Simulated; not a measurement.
## Single-point calculation, with input and output: ErN

ErN (Fm-3m, 2 atoms in the cell), computed with DFT LDA+U, scalar-relativistic, plane waves, PAW, Ueff = 7 eV on Er f, no spin polarisation.

It belongs to a series of runs on one base structure; here: no spin polarisation. Figures and captions count atoms from 1; the log counts them from 0 in places.

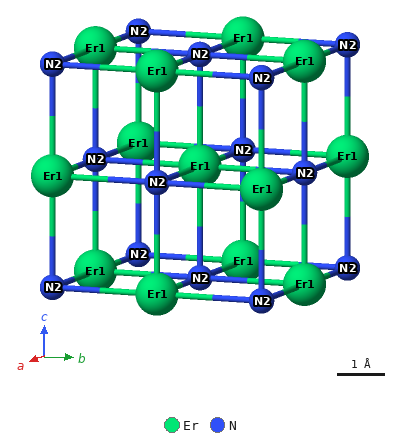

Figure 1. The structure as given in the input (ball-and-stick view of the cell 4 times as large as that of the calculation, set on its symmetry axes, seen slightly off an axis; atoms are numbered from 1 in the order of the input). An atom can appear more than once, as a periodic image. Near neighbours in the periodic cell (some may lie outside the picture): Er has 6 N at 2.42 Å; N has 6 Er at 2.42 Å.

### Summary

- outcome: converged
- space group (tolerance 0.01 Å): Fm-3m (225)
- electrons treated: 27
- free energy: −12232.7732 eV
- Fermi energy: 14.341 eV
- gap on the k-point mesh: none (metallic)
- pressure: −9.15 GPa
- largest force (length of the vector): under 0.001 eV/Å
- hardware: 4 threads of Arm Neoverse V1, 24 GiB of memory available, shared host
- wall time: 2.7 s (CPU time 5.7 s)
- peak memory: 0.32 GiB

### Notes

The f shell of Er is treated without spin polarisation or a localised state, so a metallic result may be an artefact of the set-up. DFT+U on an f shell has many self-consistent states, and spin–orbit coupling is left out here. The cell is under a tension of 9.2 GPa at this level, so it is not at its equilibrium volume.

### The input
```yaml
crystal:
  lattice:
    - [0.0, 2.4240521325, 2.4240521325]
    - [2.4240521325, 0.0, 2.4240521325]
    - [2.4240521325, 2.4240521325, 0.0]
  atoms:
    - { symbol: Er, position: [0.5, 0.5, 0.5] }
    - { symbol: "N", position: [0.0, 0.0, 0.0] }
basis:
  ecutwfc: 420
  ecutrho_ratio: 4
kpoints:
  mp_grid: { grid: [10, 10, 10] }
hamiltonian:
  xc: lda
  hubbard: { sites: [{ species: Er, l: f, u_eff: 7.0 }] }
scf:
  occupations: { method: gaussian, width: 0.05 }
output:
  forces: true
  stress: true
  eigenvalues: true
  populations: true
  hubbard: { sites: [{ species: Er, l: f }] }
```

Run as:
```bash
dft run input.yaml --threads 4 --pin off --max-ram 9216MiB --backend cpu --events-out ev --progress --plain --runs-dir out
```

### What the program printed
```
Er: projections on atomic orbitals take those of the free atom [Kr 4d10] 4f12 5s2 5p6 5d0 6s2, of charge +0.00 (hamiltonian.pseudopotentials.projection_atoms); the dataset's partial waves leave at most 1.3e-4 of an orbital's norm unspanned inside its sphere
N: projections on atomic orbitals take those of the free atom [He] 2s2 2p3, of charge +0.00 (hamiltonian.pseudopotentials.projection_atoms); the dataset's partial waves leave at most 9.3e-9 of an orbital's norm unspanned inside its sphere
Engine: dft, aarch64-unknown-linux-gnu
Pseudopotentials: kind: paw
Pseudopotential: Er, paw, valence charge 22, recommended cutoff 420 eV (normal), Er.paw
Pseudopotential: N, paw, valence charge 5, recommended cutoff 420 eV (normal), N.paw
Functional definition: SPW92
  exchange = slater_x
  correlation = pw_c
Crystal: 2 atoms, lattice volume = 28.488 Å³
Basis set: ecut = 420 eV, 537 PW (Γ)
Bands: 18, of which v1, the nominal top of the filled ones, is band 14 counted from 1 (13 counted from 0)
Symmetry: 48 space group operations
Space group: Fm-3m (ITA 225), of the structure as read, at distance tolerance 3.1e-5 Å
k-points: 47 of 1000
Non-local potential: Er, projectors of the file, l = 0: 3, l = 1: 2, l = 2: 2, l = 3: 3
Non-local potential: N, projectors of the file, l = 0: 2, l = 1: 2, l = 2: 1
PAW form: soft (Blöchl's): semilocal exchange-correlation on the pseudo side does not see the compensation charge
PAW frozen core: Er, regenerated for the run's functional, and the local potential with it (the file was generated under x = pbe(κ = 0.804, μ = 0.2195149727645171), c = pbe(β = 0.06672455060314922))
PAW frozen core: N, regenerated for the run's functional, and the local potential with it (the file was generated under x = pbe(κ = 0.804, μ = 0.2195149727645171), c = pbe(β = 0.06672455060314922))
PAW one-centre angular grid: Er, 590 points (default); XC on 64 Gauss nodes
PAW one-centre angular grid: N, 110 points (default); XC on 64 Gauss nodes
Initial density: superposition of atomic densities (chi_scale 0.1, normalization cell, long waves kept (reshape's long-wave potential 0.00 eV rms))
Initial wavefunctions: pseudopotential atomic-orbital guess
Functional: x = slater, c = lda
SCF iter   1: F=—  HF=-12232.975798 eV  |F-HF|=—  |Δ(HF+E_count)|=         —  Δρ=3.14e-1  dr2=2.88e1  ethr=3.10e-3  ⟨swp⟩=5.4  Hψ=3948  notcnv=0
preconditioner: auto → Kerker (q_TF=auto, 2.704 Å⁻¹)  [metal: Δε(μ)=0.019 eV  Ē_g=11.397 eV  σ=0.050 eV  W_gap=0.21  n_scr=14 (ndim 8)  ℏωp=34.8 eV  f_vac=0.000  D(μ)=3.45/eV (n_scr^D=58)]
SCF iter   2: F=—  HF=-12256.987850 eV  |F-HF|=—  |Δ(HF+E_count)|=    2.40e1  Δρ=1.06e0  dr2=2.55e2  ethr=3.10e-3  ⟨swp⟩=5.9  Hψ=3101  notcnv=0  defer=25  recentre
SCF iter   3: F=—  HF=-12232.018795 eV  |F-HF|=—  |Δ(HF+E_count)|=    2.50e1  Δρ=8.63e-2  dr2=1.74e0  ethr=3.10e-3  ⟨swp⟩=4.9  Hψ=2877  notcnv=0  defer=1
SCF iter   4: F=—  HF=-12232.407348 eV  |F-HF|=—  |Δ(HF+E_count)|=   3.89e-1  Δρ=4.94e-2  dr2=3.52e-1  ethr=3.10e-3  ⟨swp⟩=3.8  Hψ=1923  notcnv=0  defer=18
SCF iter   5: F=—  HF=-12232.823148 eV  |F-HF|=—  |Δ(HF+E_count)|=   4.16e-1  Δρ=5.85e-2  dr2=6.12e-1  ethr=1.30e-3  ⟨swp⟩=2.5  Hψ=1448  notcnv=0  defer=21
SCF iter   6: F=—  HF=-12232.770532 eV  |F-HF|=—  |Δ(HF+E_count)|=   5.26e-2  Δρ=1.69e-2  dr2=9.06e-2  ethr=1.30e-3  ⟨swp⟩=2.8  Hψ=1641  notcnv=0  defer=19
SCF iter   7: F=—  HF=-12232.765472 eV  |F-HF|=—  |Δ(HF+E_count)|=   5.06e-3  Δρ=6.11e-3  dr2=1.21e-2  ethr=3.35e-4  ⟨swp⟩=3.1  Hψ=1637  notcnv=0  defer=18
SCF iter   8: F=—  HF=-12232.773415 eV  |F-HF|=—  |Δ(HF+E_count)|=   7.94e-3  Δρ=2.26e-3  dr2=2.27e-3  ethr=4.49e-5  ⟨swp⟩=2.1  Hψ=1332  notcnv=0  defer=18
SCF iter   9: F=—  HF=-12232.773306 eV  |F-HF|=—  |Δ(HF+E_count)|=   1.10e-4  Δρ=2.68e-3  dr2=2.80e-3  ethr=8.42e-6  ⟨swp⟩=1.2  Hψ=860  notcnv=0  defer=18
SCF iter  10: F=—  HF=-12232.773160 eV  |F-HF|=—  |Δ(HF+E_count)|=   1.46e-4  Δρ=2.02e-4  dr2=7.25e-6  ethr=8.42e-6  ⟨swp⟩=2.1  Hψ=1082  notcnv=0  defer=18
SCF iter  11: F=—  HF=-12232.773170 eV  |F-HF|=—  |Δ(HF+E_count)|=   1.01e-5  Δρ=3.22e-4  dr2=2.66e-5  ethr=2.68e-8  ⟨swp⟩=2.7  Hψ=1560  notcnv=0  defer=18
SCF iter  12: F=—  HF=-12232.773170 eV  |F-HF|=—  |Δ(HF+E_count)|=   4.20e-8  Δρ=5.88e-5  dr2=1.01e-6  ethr=2.68e-8  ⟨swp⟩=2.1  Hψ=1423  notcnv=0  defer=18
SCF iter  13: F=—  HF=-12232.773170 eV  |F-HF|=—  |Δ(HF+E_count)|=   5.67e-8  Δρ=4.46e-5  dr2=4.05e-7  ethr=3.73e-9  ⟨swp⟩=2.7  Hψ=1476  notcnv=0  defer=18
SCF iter  14: F=-12232.773170 eV  HF=-12232.773170 eV  |F-HF|=6.09e-10  |Δ(HF+E_count)|=   3.18e-8  Δρ=3.15e-6  dr2=1.77e-9  ethr=3.70e-10  ⟨swp⟩=6.4  Hψ=4588  notcnv=0
SCF 1 converged in 14 iterations: F = -12232.773170 eV  dr2 = 1.77e-9
  greatest PAW one-centre occupation: 0.993 electrons in one spin orbital (limit 2), on the Er atom at site 0 (counted from 0), in its partial waves of l = 0
```

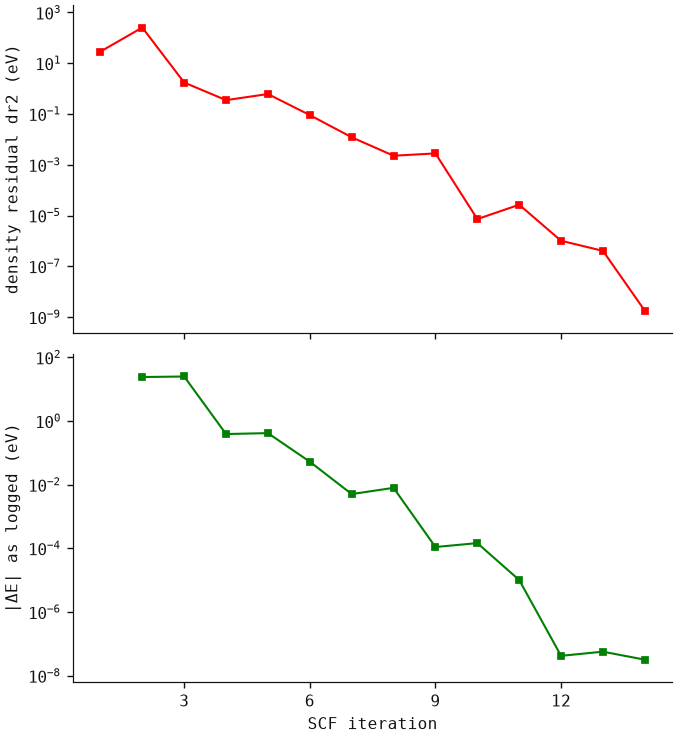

Figure 2. Convergence of the self-consistent field: density residual dr2 and size of the energy change against the SCF iteration. The residual falls unevenly and jumps up by a factor of two or more 2 times on the way down.

```
SCF converged after 14 iterations
Free energy (F): -12232.773170 eV
Harris-Foulkes:  -12232.773170 eV  (|F-HF|=6.09e-10)
Internal energy: -12232.752083 eV  (E = F + TS)
E sigma→0 (E₀):  -12232.762626 eV
Entropy (-TS):   -0.021087 eV (-10.544 meV/atom)
Fermi energy:    14.341493 eV
--- Per-component energies (eV) ---
  E_band       = 114.820440
  E_kinetic    = 512.518542
  E_local      = -4131.449434  (includes V_loc(G=0)·N_el)
  E_nonlocal   = 727.478187
  E_hartree    = 1751.865819
  E_xc         = -255.261107
  E_vxc        = -306.529044  (∫ρ·V_xc dr)
  E_hubbard    = 5.146050  (on-site DFT+U / exact-exchange correction)
  E_vhub       = -30.209624  (the Hubbard potential's part of the band-sum identity)
  E_paw        = -7023.246683  (= ΣΔE_a)
  E_vpaw       = -160.717568  (= ΣTr[D̂ρ^β])
  E_aug_tail   = 0.000087  (compensation charges beyond the density's cutoff)
  E_ewald      = -3821.758410
  E_core_change = 1.954867  (= ΣΔE_core)
  E_smearing   = -0.021087  (= −TS)
  E_closure    = 0.000000  (closes the sum)
  Σ components = -12232.773170   (vs F -12232.773170, Δ=0.00e0)
--- Forces (eV/Å), atoms counted from 1 ---
  atom   1  Er     0.00000000    -0.00000000    -0.00000000
  atom   2  N     -0.00000000     0.00000000     0.00000000
  max |Σ_I F_I| component: 8.19e-29 eV/Å
--- Stress (GPa, compression-positive) ---
       -9.153892      -0.000000       0.000000
        0.000000      -9.153892       0.000000
       -0.000000      -0.000000      -9.153892
  P = ⅓ Tr σ = -9.1539 GPa (-91.539 kbar)
--- Band table (eV; the first three rows and the last of 47) ---
  k-point 0: bands = ["-32.1833", "-6.1040", "-6.1040", "-6.1040", "1.3827", "11.9963", "11.9963", "11.9963", "11.9977", "13.1280", "13.1280", "13.1280", "15.6316", "15.6316", "15.6316", "18.5827", "18.6217", "18.6217"]
  k-point 1: bands = ["-32.1760", "-6.2429", "-6.1127", "-6.1127", "1.5865", "11.9754", "11.9754", "11.9969", "12.0113", "12.8759", "13.0657", "13.0657", "15.2266", "15.3610", "15.3610", "18.6672", "18.9069", "18.9069"]
  k-point 2: bands = ["-32.1568", "-6.5799", "-6.1356", "-6.1356", "2.1031", "11.9249", "11.9249", "11.9987", "12.0035", "12.1937", "12.8736", "12.8736", "14.6945", "14.8699", "14.8699", "18.9123", "19.6690", "19.6690"]
  k-point 46: bands = ["-32.0826", "-6.8424", "-6.6675", "-6.5470", "2.4778", "11.3024", "11.7449", "11.8028", "12.2751", "12.9742", "13.0312", "13.1654", "14.2297", "14.2764", "14.3344", "18.3488", "20.5349", "23.2991"]
Occupation matrices written to [file]
--- Löwdin populations: 2 sites ---
  site symbol       q [e]
     0     Er     21.6993
     1      N      5.2767
  spilling = 0.000888 (of n_electrons = 27.000000)
--- Occupation matrices: 1 shell (run DFT+U table (all-electron-ortho-atomic); ε = 5.40e-4) ---
  Er0 f_4F: site group Oh (m-3m)
  Er0 f_4F -      Tr n = 5.7860  λ = 0.600 0.600 0.600 0.996 0.996 0.996 0.996  [3× z3 0.33 (T1u 1.00) T1u(1.00) | 4× z(x2-y2) 0.25 (T2u 0.75) T2u(0.75)]
  Tr n, λ and their labels are of the run-group-symmetrised matrices; stabiliser: 96 of 96 elements of G0×{1,Θ} (closed), max defect 4.4e-15 at τ = 1.1e-4
```

### File populations.tsv
```
# site	symbol	l	j	q
# orbitals = lowdin
# n_electrons = 27.000000
# spilling = 0.000888
# projection_atom_Er: [Kr 4d10] 4f12 5s2 5p6 5d0 6s2
# projection_atom_N: [He] 2s2 2p3
0	Er	0_5S	-	1.912800
0	Er	0_6S	-	0.314578
0	Er	1_5P	-	5.945676
0	Er	2_5D	-	1.849651
0	Er	3_4F	-	11.676581
1	N	0_2S	-	1.411478
1	N	1_2P	-	3.865255
```

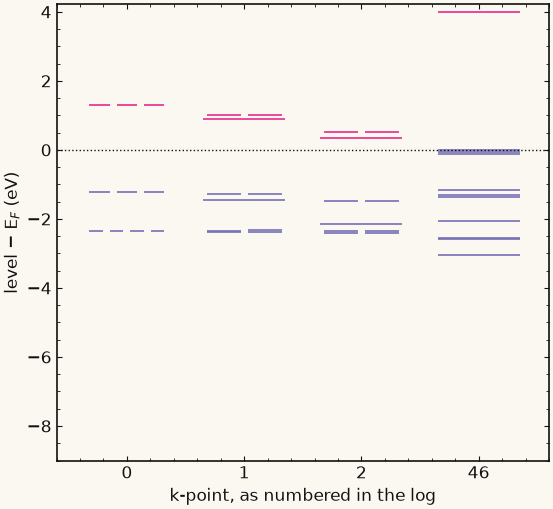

Figure 3. Kohn–Sham levels near the Fermi level (dotted) at the few k-points that the log prints; levels within 0.02 eV of each other stand side by side. The system is metallic on the full mesh.
